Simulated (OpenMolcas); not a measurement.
## Run report: SiF2, excited-state calculation (part 1 of 3)

- system: SiF2, SMILES F[Si]F
- method: CASPT2/6-31G* (OpenMolcas 26.06)

The run did not end well. The geometry comes from this level: PBE0-D4/def2-TZVP.

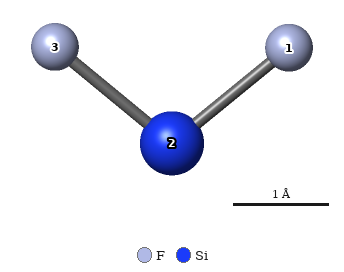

**Figure 1.** The structure (ball-and-stick view, seen at a tilt; atoms are numbered from 1 in the order of the input). Bond lengths as drawn: F–Si 1.60 Å.

**Input file**
```
* F2Si CASPT2

&GATEWAY
 Coord
 3
 bohr
 F      0.31426145     2.35611053     0.43350317
 Si    -1.12419807    -0.08768329    -0.62379859
 F      0.80993662    -2.26842724     0.19029542
 Basis=6-31G*
 Group=NoSym

&SEWARD

&RASSCF
 FileOrb=$CurrDir/step2.RasOrb
 Spin=1
 Nactel=18 0 0
 Inactive=7
 Ras2=12
 CIRoot=3 3 1
 Home
 OrbListing=Few

&CASPT2
 Multistate=all
 IPEA=0.1
 Shift=0.2
```

Launched with:
```bash
export MOLCAS_MEM=1860
pymolcas step7.inp > step7.log
```

**Output**
```
--- Start Module: gateway ---

                                              &GATEWAY

                       available to each process: 1.9 GB of memory, 1 thread

++    Symmetry information:
      ---------------------

                    Character Table for C1

                             E
                    a        1  x, y, xy, Rz, z, xz, Ry, yz, Rx, I
--

++    Basis set information:
      ----------------------

      Basis set label: F.6-31G**....

      Electronic valence basis set:
      ------------------
      Associated Effective Charge   9.000000 au
      Associated Actual Charge      9.000000 au
      Nuclear Model: Point charge

      Shell  nPrim  nBasis  Cartesian Spherical Contaminant
         s      10       3        X
         p       4       2        X
         d       1       1        X

      Basis set label: SI.6-31G**....

      Electronic valence basis set:
      ------------------
      Associated Effective Charge  14.000000 au
      Associated Actual Charge     14.000000 au
      Nuclear Model: Point charge

      Shell  nPrim  nBasis  Cartesian Spherical Contaminant
         s      16       4        X
         p      10       3        X
         d       1       1        X

      Basis set label: F.6-31G**....

      Electronic valence basis set:
      ------------------
      Associated Effective Charge   9.000000 au
      Associated Actual Charge      9.000000 au
      Nuclear Model: Point charge

      Shell  nPrim  nBasis  Cartesian Spherical Contaminant
         s      10       3        X
         p       4       2        X
         d       1       1        X
--

++    Molecular structure info:
      -------------------------

                    ************************************************
                    **** Cartesian Coordinates / bohr, angstrom ****
                    ************************************************

     Center  Label                x              y              z                     x              y              z
        1      F1               0.314261       2.356111       0.433503              0.166300       1.246800       0.229400
        2      SI2             -1.124198      -0.087683      -0.623799             -0.594900      -0.046400      -0.330100
        3      F3               0.809937      -2.268427       0.190295              0.428600      -1.200400       0.100700

                    ***************************************
                    *    InterNuclear Distances / bohr    *
                    ***************************************

               1 F1            2 SI2           3 F3
    1 F1       0.000000
    2 SI2      3.026414        0.000000
    3 F3       4.657381        3.026429        0.000000

                    *******************************************
                    *    InterNuclear Distances / angstrom    *
                    *******************************************

               1 F1            2 SI2           3 F3
    1 F1       0.000000
    2 SI2      1.601509        0.000000
    3 F3       2.464580        1.601517        0.000000
--

            Nuclear Potential Energy            100.65841376 au

--- Stop Module: gateway /rc=_RC_ALL_IS_WELL_ ---

--- Start Module: seward ---

                                              &SEWARD

                       available to each process: 1.9 GB of memory, 1 thread

               SEWARD will generate:
                  Multipole Moment integrals up to order  2
                  Kinetic Energy integrals
                  Nuclear Attraction integrals (point charge)
                  One-Electron Hamiltonian integrals
                  Velocity integrals
                  Orbital angular momentum around ( -0.1530  -0.0119  -0.0849 )
                  Velocity quadrupole around ( -0.1530  -0.0119  -0.0849 )
                  Two-Electron Repulsion integrals

                   Integrals are discarded if absolute value <: 1.00E-14
                   Integral cutoff threshold is set to       <: 1.00E-16

            Nuclear Potential Energy            100.65841376 au

      Basis set specifications :
      Symmetry species         a
      Basis functions           49

--- Stop Module: seward /rc=_RC_ALL_IS_WELL_ ---
--- Module seward spent 1 second ---

--- Start Module: rasscf ---

                                              &RASSCF

                       available to each process: 1.9 GB of memory, 1 thread

      Header of the ONEINT file:
      --------------------------

      OrdInt status: non-squared

      Cartesian coordinates in angstrom:
      -----------------------------------------------------
      No.  Label        X            Y            Z
      -----------------------------------------------------
       1   F1         0.16630000   1.24680000   0.22940000
       2   SI2       -0.59490000  -0.04640000  -0.33010000
       3   F3         0.42860000  -1.20040000   0.10070000
      -----------------------------------------------------
      Nuclear repulsion energy =  100.65841376

++    Wave function specifications:
      -----------------------------

      Number of closed shell electrons          14
      Number of electrons in active shells      18
      Max number of holes in RAS1 space          0
      Max nr of electrons in RAS3 space          0
      Number of inactive orbitals                7
      Number of active orbitals                 12
      Number of secondary orbitals              30
      Spin quantum number                      0.0
      State symmetry                             1
--

++    Orbital specifications:
      -----------------------

      Symmetry species                           1
                                                 a
      Frozen orbitals                            0
      Inactive orbitals                          7
      Active orbitals                           12
      RAS1 orbitals                              0
      RAS2 orbitals                             12
      RAS3 orbitals                              0
      Secondary orbitals                        30
      Deleted orbitals                           0
      Number of basis functions                 49
--

++    CI expansion specifications:
      ----------------------------

      Number of CSFs                         15730
      Number of spin combinations            24310
      Number of determinants                 48400
      Number of root(s) required                 3
      Root chosen for geometry opt.              3
      CI roots used                              1     2     3
      weights                                0.333 0.333 0.333
      highest root included in the CI            3
      max. size of the explicit Hamiltonian    200
--

++    Optimization specifications:
      ----------------------------

      RASSCF algorithm: Conventional
      Maximum number of macro iterations       200
      Maximum number of SX iterations          100
      Threshold for RASSCF energy            1.000E-08
      Threshold for max MO rotation          1.000E-01
      Threshold for max BLB element          1.000E-04
      Level shift parameter                  5.000E-01
      Make Quasi-Newton update
--

      The MO-coefficients are taken from the file:
      step2.RasOrb
      Title: RASSCF average (pseudo-natural) orbitals

      Total molecular charge    0.00

      ************************************************************************************************************************
      *                                            Wave function control section                                             *
      ************************************************************************************************************************

                                         RASSCF iterations: Energy and convergence statistics
                                         ----------------------------------------------------

          iter iter root      energy       change     param      element    value   shift minimum  type update hh:mm:ss
 Nr of preliminary CI iterations:   6
        1   1    5    0  -487.74276543    0.00E+00  -4.69E-04   16  26 1 -2.47E-04*  0.09   0.00    SX    NO    0:00:06
        2   1    4    0  -487.74276574   -3.12E-07*  2.61E-04   18  23 1 -5.54E-05   0.09   0.00    SX    NO    0:00:01
        3   2    4    0  -487.74276821   -2.47E-06* -5.64E-05   16  29 1  3.45E-05   0.09   0.00    SX    NO    0:00:02
        4   7    5    0  -487.74277400   -5.79E-06* -3.67E-04   16  26 1  1.29E-04*  0.09   0.00    SX    NO    0:00:05
        5   4    4    0  -487.74277411   -1.04E-07* -2.56E-04   16  26 1  5.79E-05   0.09   1.70    LS   YES    0:00:02
        6   5    4    0  -487.74277413   -2.31E-08*  1.97E-04    2  19 1  4.02E-05   0.09   1.05    QN   YES    0:00:03
        7   4    4    0  -487.74277415   -1.99E-08*  3.81E-04    8  29 1  2.06E-05   0.09   2.32    QN   YES    0:00:03
        8   5    4    0  -487.74277417   -2.50E-08* -5.78E-04   16  26 1 -1.81E-05   0.09   1.65    QN   YES    0:00:03
        9   5    4    0  -487.74277421   -3.86E-08* -1.82E-01*   2  19 1 -3.94E-05   0.09   2.50    QN   YES    0:00:03
       10  13   13    0  -487.74188043    8.94E-04* -6.64E-02   18  23 1 -9.68E-03*  0.08   0.29    LS   YES    0:00:07
       11   7   10    0  -487.74261684   -7.36E-04*  2.81E-02   18  23 1 -6.26E-03*  0.09   2.50    SX   YES    0:00:04
       12   6    9    0  -487.74315397   -5.37E-04*  6.18E-02   18  23 1 -4.27E-03*  0.09   2.50    QN   YES    0:00:03
       13   7   12    0  -487.74393160   -7.78E-04*  6.12E-02    2  19 1  2.90E-03*  0.09   1.36    QN   YES    0:00:04
       14   7   14    0  -487.74411112   -1.80E-04* -1.04E-02    8  29 1  2.75E-03*  0.09   0.84    QN   YES    0:00:04
       15   5   12    0  -487.74418838   -7.73E-05* -6.46E-03    8  29 1  1.02E-03*  0.09   1.43    QN   YES    0:00:03
       16   5   11    0  -487.74421445   -2.61E-05* -5.53E-03   18  29 1  4.57E-04*  0.09   1.32    QN   YES    0:00:03
       17   5   11    0  -487.74422656   -1.21E-05* -1.77E-02    2  19 1 -5.12E-04*  0.09   2.50    QN   YES    0:00:03
       18   7   12    0  -487.74425788   -3.13E-05* -1.73E-02   12  26 1  9.76E-04*  0.09   1.73    QN   YES    0:00:04
       19   7   12    0  -487.74428435   -2.65E-05*  1.44E-02   12  26 1  9.33E-04*  0.09   1.73    QN   YES    0:00:04
       20   7   11    0  -487.74430562   -2.13E-05* -6.60E-03   18  27 1  6.51E-04*  0.09   1.57    QN   YES    0:00:04
       21   6   11    0  -487.74431487   -9.25E-06* -1.76E-03   18  27 1  2.75E-04*  0.09   1.32    QN   YES    0:00:04
       22   5   10    0  -487.74431630   -1.43E-06* -4.94E-04    8  29 1  1.03E-04*  0.09   1.27    QN   YES    0:00:03
       23   5    8    0  -487.74431654   -2.35E-07* -3.71E-04   12  26 1 -4.86E-05   0.09   1.35    QN   YES    0:00:03
       24   3    7    0  -487.74431659   -4.67E-08* -2.43E-04   18  27 1 -1.23E-05   0.09   1.30    QN   YES    0:00:02
       25   3    6    0  -487.74431660   -1.15E-08* -2.33E-04    8  29 1 -8.79E-06   0.09   1.70    QN   YES    0:00:02
       26   3    6    0  -487.74431660   -6.49E-09  -9.04E-05   11  34 1  8.19E-06   0.09   1.36    QN   YES    0:00:02
      Convergence after 26 iterations
       27   3    6    0  -487.74431661   -1.51E-09  -9.04E-05   13  24 1 -3.21E-06   0.09   1.36    QN   YES    0:00:02

      ************************************************************************************************************************
                                                      Wave function printout:
                       occupation of active orbitals, and spin coupling of open shells (u,d: Spin up or down)
      ************************************************************************************************************************

      Note: transformation to natural orbitals
      has been made, which may change the order of the CSFs.

      printout of CI-coefficients larger than  0.05 for root  1
      energy=    -487.926884
      conf/sym  111111111111     Coeff  Weight
             1  222222222000   0.97993 0.96027
             5  222222220200  -0.10117 0.01024
            31  222222220020  -0.06593 0.00435
          3066  220222222002  -0.05964 0.00356

      printout of CI-coefficients larger than  0.05 for root  2
      energy=    -487.705016
      conf/sym  111111111111     Coeff  Weight
             2  22222222ud00   0.98200 0.96433
          3067  22022222ud02  -0.06445 0.00415

      printout of CI-coefficients larger than  0.05 for root  3
      energy=    -487.601050
      conf/sym  111111111111     Coeff  Weight
             4  222222u22d00  -0.26880 0.07226
             5  222222220200  -0.10264 0.01054
            11  22222222u0d0   0.93542 0.87501
           179  22222ud22200  -0.05437 0.00296
          3076  22022222u0d2  -0.06055 0.00367

      Natural orbitals and occupation numbers for root  1
      sym 1:   1.999798   1.999973   1.983040   1.995555   1.999010   1.996616   1.991277   1.998283   1.958440   0.039097
               0.016548   0.022363

      Natural orbitals and occupation numbers for root  2
      sym 1:   1.999334   1.999771   1.974055   1.991566   1.998638   1.995592   1.992963   1.993067   1.008728   1.008505
               0.012833   0.024946

      Natural orbitals and occupation numbers for root  3
      sym 1:   1.999405   1.999744   1.974612   1.992805   1.998097   1.986104   1.913250   1.995979   1.073053   0.126900
               0.913844   0.026208

      ************************************************************************************************************************
      *                                                    Final results                                                     *
      ************************************************************************************************************************

++    Final optimization conditions:
      ------------------------------
```

Time and hardware: the OpenMolcas run behind this (3 atoms in its input) was stopped at its time limit after 4.7 min of wall time on one thread of Intel Xeon Platinum 8259CL (Skylake/Cascade Lake). The host was shared, so the time is rough.
